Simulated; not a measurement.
**Single-point calculation of CaHf**

CaHf (2 atoms in the cell), computed with DFT, PBE, plane waves, PAW, no spin polarisation.

The structure was made by swapping elements on the sites of another compound; it need not be a known phase. Some settings of this run were made unusual or wrong on purpose.

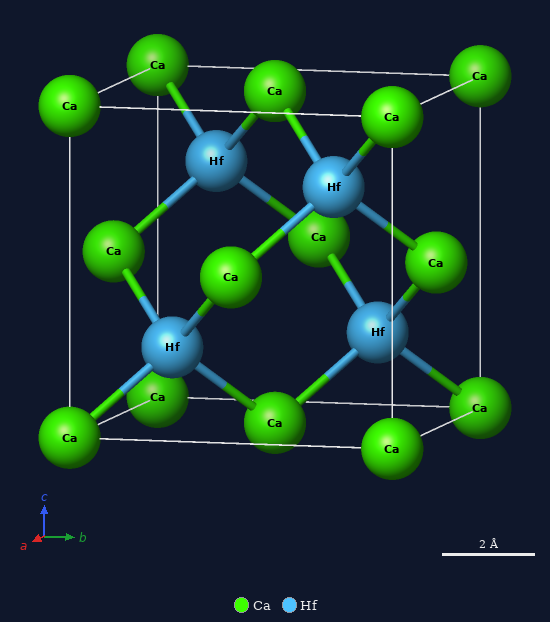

The input geometry (ball-and-stick view of the cell 4 times as large as that of the calculation, set on its symmetry axes, seen slightly off an axis).

Input file:
```yaml
crystal:
  lattice:
    - [0.0, 3.6396978074, 3.6396978074]
    - [3.6396978074, 0.0, 3.6396978074]
    - [3.6396978074, 3.6396978074, 0.0]
  atoms:
    - { symbol: Ca, position: [0.0, 0.0, 0.0] }
    - { symbol: Hf, position: [0.25, 0.25, 0.25] }
basis:
  ecutwfc: 420
kpoints:
  mp_grid: { grid: [14, 14, 14] }
hamiltonian:
  xc: pbe
scf:
  occupations: { method: gaussian, width: 2.0 }
  max_iter: 75
output:
  forces: true
  eigenvalues: true
  stress: true
```

Run on 1 thread of Arm Neoverse V2, 24 GiB of memory available, shared host.

Command:
```bash
dft run input.yaml --threads 1 --pin off --max-ram 2560MiB --backend cpu --events-out ev --progress --plain --runs-dir out
```

Log:
```
band count auto-derived: 31 (N_el = 36.0; filled up to band 18; 22 by the electrons, moments and atoms)
Engine: dft, aarch64-unknown-linux-gnu
Pseudopotentials: kind: paw
Pseudopotential: Ca, paw, valence charge 10, recommended cutoff 420 eV (normal), Ca.paw
Pseudopotential: Hf, paw, valence charge 26, recommended cutoff 420 eV (normal), Hf.paw
Functional definition: PBE
  parameter kappa = 0.804
  parameter beta = 0.06672455060314922
  exchange = pbe_x(kappa = kappa, mu = beta*pi^2/3)
  correlation = pbe_c(beta = beta)
Crystal: 2 atoms, lattice volume = 96.433 Å³
Basis set: ecut = 420 eV, 1893 PW (Γ), exchange–correlation on 72×72×72 points (8 copies of the dense FFT grid, shifted against one another)
Bands: 31, of which v1, the nominal top of the filled ones, is band 18 counted from 1 (17 counted from 0)
Symmetry: 24 space group operations
Space group: F-43m (ITA 216), of the structure as read, at distance tolerance 4.6e-5 Å
k-points: 104 of 2744 (time reversal used)
Non-local potential: Ca, projectors of the file, l = 0: 3, l = 1: 2, l = 2: 2
Non-local potential: Hf, projectors of the file, l = 0: 3, l = 1: 2, l = 2: 2, l = 3: 3
PAW form: soft (Blöchl's): semilocal exchange-correlation on the pseudo side does not see the compensation charge
PAW one-centre angular grid: Ca, 110 points (default); XC on 64 Gauss nodes
PAW one-centre angular grid: Hf, 590 points (default); XC on 64 Gauss nodes
Initial density: superposition of atomic densities (neutral atoms: chi_scale 0, normalization atom), corrected by the library's trained network
Initial wavefunctions: pseudopotential atomic-orbital guess
Functional: x = pbe(κ = 0.804, μ = 0.2195149727645171), c = pbe(β = 0.06672455060314922)
SCF iter   1: F=—  HF=-17537.350073 eV  |F-HF|=—  |Δ(HF+E_count)|=         —  Δρ=1.42e-2  dr2=4.60e-1  ethr=1.77e-3  ⟨swp⟩=8.0  Hψ=15871  notcnv=0
preconditioner: auto → LDOS  [metal: Δε(μ)=0.005 eV  Ē_g=14.205 eV  σ=2.000 eV  W_gap=0.00  n_scr=14 (ndim 8)  ℏωp=16.9 eV  f_vac=0.038  D(μ)=3.33/eV (n_scr^D=26)  β→1.0]
SCF iter   2: F=—  HF=-17537.230938 eV  |F-HF|=—  |Δ(HF+E_count)|=   1.19e-1  Δρ=4.08e-3  dr2=2.08e-2  ethr=1.28e-3  ⟨swp⟩=2.1  Hψ=5402  notcnv=0
SCF iter   3: F=—  HF=-17537.242223 eV  |F-HF|=—  |Δ(HF+E_count)|=   1.13e-2  Δρ=3.85e-3  dr2=2.05e-2  ethr=5.77e-5  ⟨swp⟩=2.0  Hψ=5472  notcnv=0
SCF iter   4: F=—  HF=-17537.227495 eV  |F-HF|=—  |Δ(HF+E_count)|=   1.47e-2  Δρ=7.05e-4  dr2=5.39e-4  ethr=5.69e-5  ⟨swp⟩=2.0  Hψ=5451  notcnv=0
SCF iter   5: F=—  HF=-17537.227049 eV  |F-HF|=—  |Δ(HF+E_count)|=   4.46e-4  Δρ=2.09e-4  dr2=9.55e-5  ethr=1.50e-6  ⟨swp⟩=2.0  Hψ=5561  notcnv=0
SCF iter   6: F=—  HF=-17537.227049 eV  |F-HF|=—  |Δ(HF+E_count)|=   2.24e-7  Δρ=4.91e-5  dr2=2.71e-6  ethr=2.65e-7  ⟨swp⟩=2.1  Hψ=3976  notcnv=0
SCF iter   7: F=—  HF=-17537.227051 eV  |F-HF|=—  |Δ(HF+E_count)|=   1.79e-6  Δρ=1.27e-5  dr2=2.27e-7  ethr=7.53e-9  ⟨swp⟩=2.0  Hψ=5186  notcnv=0
SCF iter   8: F=-17537.227051 eV  HF=-17537.227051 eV  |F-HF|=4.00e-10  |Δ(HF+E_count)|=   2.68e-8  Δρ=1.69e-6  dr2=4.66e-9  ethr=2.78e-10  ⟨swp⟩=6.0  Hψ=13077  notcnv=0
SCF 1 converged in 8 iterations: F = -17537.227051 eV  dr2 = 4.66e-9
  greatest PAW one-centre occupation: 0.998 electrons in one spin orbital (limit 2), on the Hf atom at site 1 (counted from 0), in its partial waves of l = 3
```

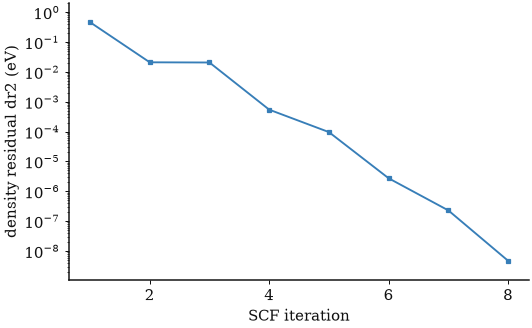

Convergence of the self-consistent field: density residual dr2 against the SCF iteration. The residual falls at every step.

```
SCF converged after 8 iterations
Free energy (F): -17537.227051 eV
Harris-Foulkes:  -17537.227051 eV  (|F-HF|=4.00e-10)
Internal energy: -17530.675157 eV  (E = F + TS)
E sigma→0 (E₀):  -17533.951104 eV
Entropy (-TS):   -6.551894 eV (-3275.947 meV/atom)
Fermi energy:    5.371704 eV
--- Per-component energies (eV) ---
  E_band       = -507.080293
  E_kinetic    = 705.105714
  E_local      = -8851.806599  (includes V_loc(G=0)·N_el)
  E_nonlocal   = -1180.633908
  E_hartree    = 3946.932387
  E_xc         = -433.117083
  E_vxc        = -431.639029  (∫ρ·V_xc dr)
  E_paw        = -7785.746162  (= ΣΔE_a)
  E_vpaw       = 1358.030565  (= ΣTr[D̂ρ^β])
  E_aug_tail   = -0.000008  (compensation charges beyond the density's cutoff)
  E_ewald      = -3931.409499
  E_smearing   = -6.551894  (= −TS)
  E_closure    = -0.000000  (closes the sum)
  Σ components = -17537.227051   (vs F -17537.227051, Δ=0.00e0)
--- Forces (eV/Å), atoms counted from 1 ---
  atom   1  Ca    -0.00000000     0.00000000     0.00000000
  atom   2  Hf     0.00000000    -0.00000000    -0.00000000
  max |Σ_I F_I| component: 1.39e-17 eV/Å
--- Stress (GPa, compression-positive) ---
        2.884935      -0.000000       0.000000
        0.000000       2.884935      -0.000000
        0.000000      -0.000000       2.884935
  P = ⅓ Tr σ = 2.8849 GPa (28.849 kbar)
--- Band table (eV; the first three rows and the last of 104) ---
  k-point 0: bands = ["-57.0877", "-35.4161", "-25.7495", "-25.7495", "-25.7495", "-16.4859", "-16.4859", "-16.4859", "-7.0541", "-7.0541", "-7.0541", "-7.0531", "-7.0528", "-7.0528", "-7.0528", "1.5847", "6.0400", "6.0400", "6.0400", "6.0729", "6.0729", "7.9017", "7.9017", "7.9017", "10.3584", "10.3584", "11.8523", "13.0590", "13.6114", "13.6114", "13.6114"]
  k-point 1: bands = ["-57.0877", "-35.4161", "-25.7495", "-25.7495", "-25.7495", "-16.4862", "-16.4859", "-16.4859", "-7.0541", "-7.0541", "-7.0541", "-7.0531", "-7.0528", "-7.0528", "-7.0528", "1.6336", "5.9768", "5.9768", "6.0229", "6.1495", "6.1495", "7.7635", "7.9077", "7.9077", "10.3468", "10.3468", "11.9238", "12.9316", "13.2157", "13.4312", "13.4312"]
  k-point 2: bands = ["-57.0877", "-35.4161", "-25.7496", "-25.7496", "-25.7495", "-16.4871", "-16.4858", "-16.4858", "-7.0542", "-7.0540", "-7.0540", "-7.0530", "-7.0529", "-7.0529", "-7.0528", "1.7779", "5.9202", "5.9202", "5.9731", "6.2421", "6.2421", "7.4040", "7.9297", "7.9297", "10.3106", "10.3106", "11.8936", "12.4662", "13.0452", "13.0452", "13.0965"]
  k-point 103: bands = ["-57.0876", "-35.4165", "-25.7516", "-25.7510", "-25.7480", "-16.4933", "-16.4860", "-16.4842", "-7.0543", "-7.0542", "-7.0542", "-7.0535", "-7.0533", "-7.0533", "-7.0523", "4.0594", "5.1413", "5.1935", "5.2548", "6.5162", "6.5861", "6.8367", "7.2363", "8.4057", "9.5901", "9.7971", "9.8845", "9.9721", "10.4611", "13.9116", "14.2083"]
```

What the run reported:

- outcome: converged
- space group (tolerance 0.01 Å): F-43m (216)
- electrons treated: 36
- free energy: −17537.2271 eV
- Fermi energy: 5.372 eV
- gap on the k-point mesh: none (metallic)
- pressure: 2.88 GPa
- largest force (length of the vector): under 0.001 eV/Å
- wall time: 31 s
- peak memory: 0.55 GiB

Diagnosis:

A setting was made wrong on purpose: a smearing of electronvolts (`scf.occupations`). So wide a smearing fills empty bands and washes out gaps and moments. The run converged all the same; its numbers are those of the faulty input and shouldn't be used.
